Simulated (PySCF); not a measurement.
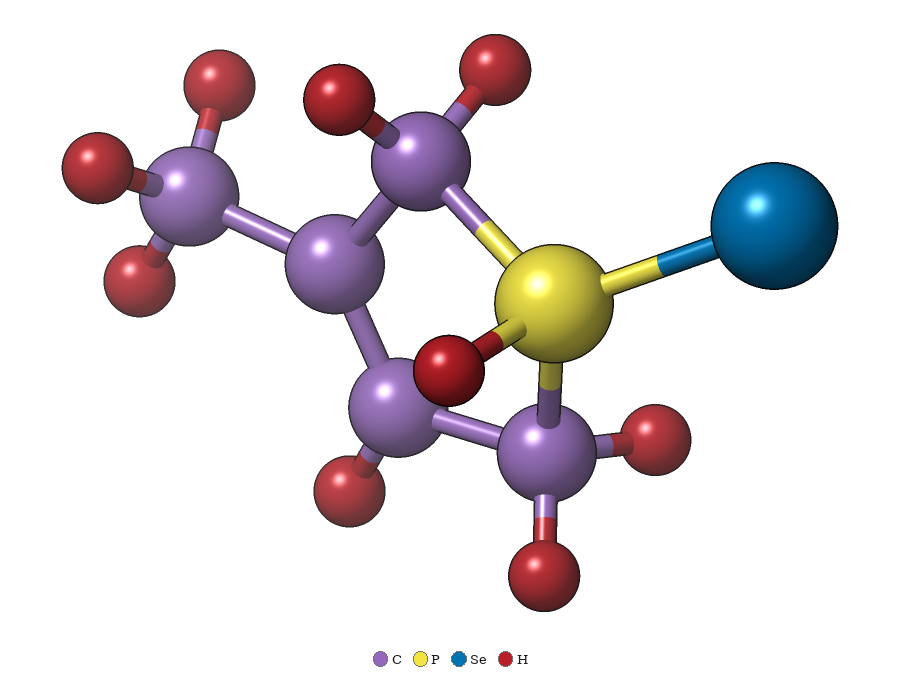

Computed geometry: GFN2-xTB optimisation. No frequency run is at hand to confirm it as a minimum. Method: B3LYP/def2-SVPD, gas phase (PySCF 2.14.0). Excitations: vertical, linear response.

### Estimate the lowest vertical singlet excitation.

4.68 eV.

### What is the LUMO energy (Kohn–Sham orbital)?

−0.44 eV.

### What is the brightest of the 8 lowest singlets?

5.60 eV.

### Give the mean static polarisability at this level.

114.6 bohr³.

The geometry is semi-empirical. Around P, Se such bond lengths and angles can be off by a tenth of an ångström or more and by several degrees, and values that hang on the shape move with them.

Timing: the TDDFT B3LYP/def2-SVPD run behind this (16 atoms in its input) took 50 s on one thread (processor not recorded).
